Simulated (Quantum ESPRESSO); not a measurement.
# Band extrema and thermoelectric coefficients of ZnS (6H polytype, cell built by hand), part 5 of 7

Aim: where do the bands of ZnS (6H polytype, cell built by hand) have their extrema, how heavy are electrons and holes, and what Seebeck coefficient follows?

Quantum ESPRESSO 7.5; DFT PBEsol, scalar-relativistic, plane waves, GBRV ultrasoft pseudopotentials.

So far, gap on the ground-state mesh (eV): step 2 (a first look on a coarse mesh) 1.99; step 3 (relaxing the structure) 2.12. The relaxed cell has a = 3.782, c = 18.558 Å (conventional setting).

## Step 6: Bands along a path

Eigenvalues along a path through the zone show the dispersion between the points of the mesh.

A path through the symmetry points, for the eye.

File bands.in:

```
&control
  verbosity = 'high'
   calculation = 'bands'
   prefix = 'x'
   outdir = './tmp'
   pseudo_dir = './pseudo'
/
&system
  nbnd = 96
   ibrav = 0
   nat = 12
   ntyp = 2
   ecutwfc = 45.0
   ecutrho = 270.0
   occupations = 'fixed'
/
&electrons
  diago_full_acc = .true.
  diago_thr_init = 1.0d-9
   conv_thr = 1.0d-12
   mixing_beta = 0.7
   electron_maxstep = 100
/
ATOMIC_SPECIES
 Zn     65.3800  Zn.upf
 S      32.0600  S.upf
CELL_PARAMETERS angstrom
     3.781629027    0.000000000    0.000000000
    -1.890814513    3.274986805    0.000000000
     0.000000000    0.000000000   18.557685056
ATOMIC_POSITIONS crystal
 Zn     0.000000000   0.000000000   0.000027219
 Zn     0.333333333   0.666666667   0.166831518
 Zn     0.666666667   0.333333333   0.333279655
 Zn     0.000000000   0.000000000   0.500027219
 Zn     0.666666667   0.333333333   0.666831518
 Zn     0.333333333   0.666666667   0.833279655
 S      0.000000000   0.000000000   0.125108946
 S      0.333333333   0.666666667   0.291631966
 S      0.666666667   0.333333333   0.458120696
 S      0.000000000   0.000000000   0.625108946
 S      0.666666667   0.333333333   0.791631965
 S      0.333333333   0.666666667   0.958120696
K_POINTS crystal
 75
   0.000000000  0.000000000  0.000000000 1
   0.062500000  0.000000000  0.000000000 1
   0.125000000  0.000000000  0.000000000 1
   0.187500000  0.000000000  0.000000000 1
   0.250000000  0.000000000  0.000000000 1
   0.312500000  0.000000000  0.000000000 1
   0.375000000  0.000000000  0.000000000 1
   0.437500000  0.000000000  0.000000000 1
      [... 67 more points cut here ...]
```

On the command line:

```console
$ OMP_NUM_THREADS=1 mpirun -n 4 pw.x -nk 4 -in bands.in > bands.out
```

Output:

```text
[banner, memory and clock lines left out]
Program PWSCF v.7.5

     Atomic positions and unit cell read from directory:
     ./tmp/x.save/

     Message from routine setup:
     using ibrav=0 with symmetry is DISCOURAGED, use correct ibrav instead

     G-vector sticks info

     bravais-lattice index     =            0
     lattice parameter (alat)  =       7.1462  a.u.
     unit-cell volume          =    1550.9896 (a.u.)^3
     number of atoms/cell      =           12
     number of atomic types    =            2
     number of electrons       =       156.00
     number of Kohn-Sham states=           96
     kinetic-energy cutoff     =      45.0000  Ry
     charge density cutoff     =     270.0000  Ry
     Exchange-correlation= SLA  PW   PSX  PSC
                           (   1   4  10   8   0   0   0)

     celldm(1)=   7.146243  celldm(2)=   0.000000  celldm(3)=   0.000000
     celldm(4)=   0.000000  celldm(5)=   0.000000  celldm(6)=   0.000000

     crystal axes: (cart. coord. in units of alat)
               a(1) = (   1.000000   0.000000   0.000000 )
               a(2) = (  -0.500000   0.866025   0.000000 )
               a(3) = (   0.000000   0.000000   4.907326 )

     reciprocal axes: (cart. coord. in units 2 pi/alat)
               b(1) = (  1.000000  0.577350 -0.000000 )
               b(2) = (  0.000000  1.154701  0.000000 )
               b(3) = (  0.000000 -0.000000  0.203777 )

     PseudoPot. # 1 for Zn read from file:
     ./pseudo/Zn.upf
     Pseudo is Ultrasoft, Zval = 20.0
     Using radial grid of  943 points,  6 beta functions with:
                l(1) =   0
                l(2) =   0
                l(3) =   1
                l(4) =   1
                l(5) =   2
                l(6) =   2
     Q(r) pseudized with  8 coefficients,  rinner =    1.100   1.100   1.100
                                                       1.100   1.100

     PseudoPot. # 2 for S  read from file:
     ./pseudo/S.upf
     Pseudo is Ultrasoft + core correction, Zval =  6.0
     Using radial grid of  907 points,  6 beta functions with:
                l(1) =   0
                l(2) =   0
                l(3) =   1
                l(4) =   1
                l(5) =   2
                l(6) =   2
     Q(r) pseudized with  8 coefficients,  rinner =    1.300   1.300   1.300
                                                       1.300   1.300

     atomic species   valence    mass     pseudopotential
     Zn               20.00    65.38000     Zn( 1.00)
     S                 6.00    32.06000     S ( 1.00)

     12 Sym. Ops. (no inversion) found ( 6 have fractional translation)

   Cartesian axes

     site n.     atom                  positions (alat units)
         1        Zn     tau(   1) = (   0.0000000   0.0000000   0.0001336  )
         2        Zn     tau(   2) = (  -0.0000000   0.5773503   0.8186966  )
         3        Zn     tau(   3) = (   0.5000000   0.2886751   1.6355118  )
         4        Zn     tau(   4) = (   0.0000000   0.0000000   2.4537964  )
         5        Zn     tau(   5) = (   0.5000000   0.2886751   3.2723594  )
         6        Zn     tau(   6) = (  -0.0000000   0.5773503   4.0891746  )
         7        S      tau(   7) = (   0.0000000   0.0000000   0.6139503  )
         8        S      tau(   8) = (  -0.0000000   0.5773503   1.4311330  )
         9        S      tau(   9) = (   0.5000000   0.2886751   2.2481474  )
        10        S      tau(  10) = (   0.0000000   0.0000000   3.0676132  )
        11        S      tau(  11) = (   0.5000000   0.2886751   3.8847958  )
        12        S      tau(  12) = (  -0.0000000   0.5773503   4.7018103  )

   Crystallographic axes

     site n.     atom                  positions (cryst. coord.)
         1        Zn     tau(   1) = (  0.0000000  0.0000000  0.0000272  )
         2        Zn     tau(   2) = (  0.3333333  0.6666667  0.1668315  )
         3        Zn     tau(   3) = (  0.6666667  0.3333333  0.3332797  )
         4        Zn     tau(   4) = (  0.0000000  0.0000000  0.5000272  )
         5        Zn     tau(   5) = (  0.6666667  0.3333333  0.6668315  )
         6        Zn     tau(   6) = (  0.3333333  0.6666667  0.8332797  )
         7        S      tau(   7) = (  0.0000000  0.0000000  0.1251089  )
         8        S      tau(   8) = (  0.3333333  0.6666667  0.2916320  )
         9        S      tau(   9) = (  0.6666667  0.3333333  0.4581207  )
        10        S      tau(  10) = (  0.0000000  0.0000000  0.6251089  )
        11        S      tau(  11) = (  0.6666667  0.3333333  0.7916320  )
        12        S      tau(  12) = (  0.3333333  0.6666667  0.9581207  )

     number of k points=    75
                       cart. coord. in units 2pi/alat
        k(    1) = (   0.0000000   0.0000000   0.0000000), wk =   0.0266667
        k(    2) = (   0.0625000   0.0360844   0.0000000), wk =   0.0266667
        k(    3) = (   0.1250000   0.0721688   0.0000000), wk =   0.0266667
        k(    4) = (   0.1875000   0.1082532   0.0000000), wk =   0.0266667
        k(    5) = (   0.2500000   0.1443376   0.0000000), wk =   0.0266667
        k(    6) = (   0.3125000   0.1804220   0.0000000), wk =   0.0266667
        [...]

                       cryst. coord.
        k(    1) = (   0.0000000   0.0000000   0.0000000), wk =   0.0266667
        k(    2) = (   0.0625000   0.0000000   0.0000000), wk =   0.0266667
        k(    3) = (   0.1250000   0.0000000   0.0000000), wk =   0.0266667
        k(    4) = (   0.1875000   0.0000000   0.0000000), wk =   0.0266667
        k(    5) = (   0.2500000   0.0000000   0.0000000), wk =   0.0266667
        k(    6) = (   0.3125000  -0.0000000   0.0000000), wk =   0.0266667
        [...]

     Dense  grid:   116361 G-vectors     FFT dimensions: (  40,  40, 192)

     Smooth grid:    63245 G-vectors     FFT dimensions: (  32,  32, 150)

     Dynamical RAM for                 wfc:      11.58 MB

     Dynamical RAM for     wfc (w. buffer):      11.58 MB

     Dynamical RAM for           str. fact:       3.55 MB

     Dynamical RAM for           local pot:       0.00 MB

     Dynamical RAM for          nlocal pot:      26.06 MB

     Dynamical RAM for                qrad:       2.64 MB

     Dynamical RAM for          rho,v,vnew:      12.36 MB

     Dynamical RAM for           G-vectors:       7.14 MB

     Dynamical RAM for          h,s,v(r/c):       1.69 MB

     Dynamical RAM for          <psi|beta>:       0.32 MB

     Dynamical RAM for                 psi:      23.16 MB

     Dynamical RAM for                hpsi:      23.16 MB

     Dynamical RAM for                spsi:      23.16 MB

     Dynamical RAM for      wfcinit/wfcrot:      23.37 MB

     Dynamical RAM for           addusdens:      86.56 MB

     The potential is recalculated from file :
     ./tmp/x.save/charge-density

     Starting wfcs are  102 randomized atomic wfcs

     Band Structure Calculation
     Davidson diagonalization with overlap

     Computing kpt #:     1  of    19 on this pool

     Computing kpt #:     2  of    19 on this pool

     Computing kpt #:     3  of    19 on this pool

     Computing kpt #:     4  of    19 on this pool

     Computing kpt #:     5  of    19 on this pool

     Computing kpt #:     6  of    19 on this pool

     Computing kpt #:     7  of    19 on this pool

     Computing kpt #:     8  of    19 on this pool

     Computing kpt #:     9  of    19 on this pool

     Computing kpt #:    10  of    19 on this pool

     Computing kpt #:    11  of    19 on this pool

     Computing kpt #:    12  of    19 on this pool

     Computing kpt #:    13  of    19 on this pool

     Computing kpt #:    14  of    19 on this pool

     Computing kpt #:    15  of    19 on this pool

     Computing kpt #:    16  of    19 on this pool

     Computing kpt #:    17  of    19 on this pool

     Computing kpt #:    18  of    19 on this pool

     Computing kpt #:    19  of    19 on this pool

     ethr =  1.00E-09,  avg # of iterations = 42.5

     End of band structure calculation

          k = 0.0000 0.0000 0.0000 (  7977 PWs)   bands (ev):

  -117.5949-117.5949-117.5922-117.5922-117.5824-117.5824 -71.9241 -71.9241
   -71.9239 -71.9239 -71.9238 -71.9238 -71.9218 -71.9218 -71.9217 -71.9217
   -71.9205 -71.9204 -71.9119 -71.9119 -71.9115 -71.9115 -71.9115 -71.9115
    -6.3021  -6.0889  -6.0798  -5.5925  -5.5822  -5.2970   0.5660   0.5788
     0.5829   0.5837   0.5837   0.6034   0.6034   0.6269   0.6269   0.6657
     0.6657   0.6767   0.6767   0.6949   0.6949   0.7058   0.7173   1.0968
     1.0968   1.0999   1.0999   1.1131   1.1131   1.1195   1.1195   1.1419
     1.1419   1.1525   1.1525   1.3099   1.5157   3.0198   3.0343   5.2954
     5.3162   6.1478   6.1478   6.3544   6.3544   6.3595   6.3595   6.8115
     6.8115   6.8230   6.8230   7.0472   7.0779   7.0779   9.1958  10.2285
    10.2912  10.3471  10.4192  10.5090  13.2611  13.2855  13.2855  13.3277
    13.3739  13.5223  13.5223  13.7421  13.7421  13.8237  13.8237  14.0968

          k = 0.0625 0.0361 0.0000 (  7947 PWs)   bands (ev):

  -117.5949-117.5949-117.5922-117.5922-117.5824-117.5824 -71.9241 -71.9241
   -71.9238 -71.9238 -71.9238 -71.9238 -71.9217 -71.9217 -71.9217 -71.9217
   -71.9204 -71.9204 -71.9119 -71.9119 -71.9115 -71.9115 -71.9115 -71.9115
    -6.2736  -6.0625  -6.0535  -5.5720  -5.5616  -5.2808   0.5630   0.5724
     0.5810   0.5850   0.5895   0.6099   0.6173   0.6319   0.6333   0.6615
     0.6703   0.6735   0.6845   0.6957   0.7034   0.7151   0.7278   1.0899
[...]
k = 0.1250 0.0722 0.0000 (  7945 PWs)   bands (ev):

  -117.5949-117.5949-117.5922-117.5922-117.5824-117.5824 -71.9241 -71.9241
[...]
k = 0.1875 0.1083 0.0000 (  7929 PWs)   bands (ev):

  -117.5948-117.5948-117.5922-117.5922-117.5824-117.5824 -71.9241 -71.9240
[...]
[... levels at further points cut ...]
          k = 0.3333 0.5774 0.0000 (  7884 PWs)   bands (ev):

  -117.5948-117.5948-117.5922-117.5922-117.5824-117.5824 -71.9240 -71.9240
[...]
0.6763   0.7045   0.7605   0.7605   0.7823   0.7823   0.8111   0.8373
     0.8607   0.8607   1.0011   1.0011   1.0426   1.0454   1.0454   1.0491
     1.0855   1.0855   1.0969   1.1257   1.1257   1.1282   1.3753   1.3753
     1.4026   1.4490   1.4508   1.4508   2.1607   2.1607   2.1799   2.2947
     2.4393   2.4393   3.4747   3.4747   3.7253   4.0878   4.3362   4.3362
     4.9324   4.9324   5.0664   5.4441   5.5010   5.5010  11.3458  11.3458
    11.3468  12.3533  12.4886  12.4886  12.6653  12.6653  12.8710  13.6480
    13.8628  13.8628  14.5052  14.5052  14.6267  15.4955  15.4955  15.7520

     XML data file, pseudopotentials, collected wavefunctions
```

Elapsed: 5.4 min, on 4 MPI ranks of Arm Neoverse V1, shared host; peak memory 0.2 GiB.

Electronic bands along the path, in eV, zero at the Fermi or highest occupied level of the dense run; v1 is the highest filled band, c1 the lowest empty one:

```tsv
point	v4	v3	v2	v1	c1	c2	c3	c4
Γ	-0.26	-0.03	0.00	0.00	2.12	3.15	3.21	3.27
M	-1.34	-1.33	-1.17	-0.93	3.31	3.40	3.45	3.74
K	-2.01	-1.63	-1.58	-1.58	4.27	4.27	4.27	5.28
Γ	-0.26	-0.03	0.00	0.00	2.12	3.15	3.21	3.27
A	-0.07	-0.07	-0.07	-0.07	2.61	2.61	3.20	3.20
L	-1.29	-1.29	-1.04	-1.04	3.21	3.21	3.72	3.72
H	-1.80	-1.80	-1.65	-1.65	4.51	4.51	4.62	4.62
A	-0.07	-0.07	-0.07	-0.07	2.61	2.61	3.20	3.20
jump to L	-1.29	-1.29	-1.04	-1.04	3.21	3.21	3.72	3.72
M	-1.34	-1.33	-1.17	-0.93	3.31	3.40	3.45	3.74
jump to H	-1.80	-1.80	-1.65	-1.65	4.51	4.51	4.62	4.62
K	-2.01	-1.63	-1.58	-1.58	4.27	4.27	4.27	5.28
```

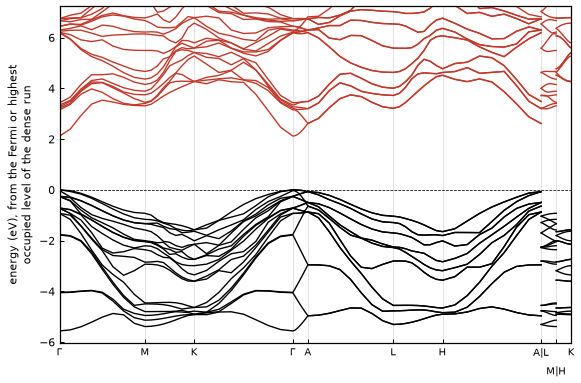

Electronic bands along the path; lines of filled and empty bands in two colours.

The path shows a direct gap of 2.12 eV (valence top at Γ, conduction bottom at Γ).

[end of part 5 of 7]

[Launcher and loader lines and one remark on files are left out of these logs.]

[Logs are printed without paths, hosts, clocks, repeated set-up lines and the standing remarks that a program may print on its own settings, such as how far it seeks lower states.]

[Hosts, paths, dates, database ids (printed as entryN), source tags and the programs' standing remarks are cut or masked in the printed files.]
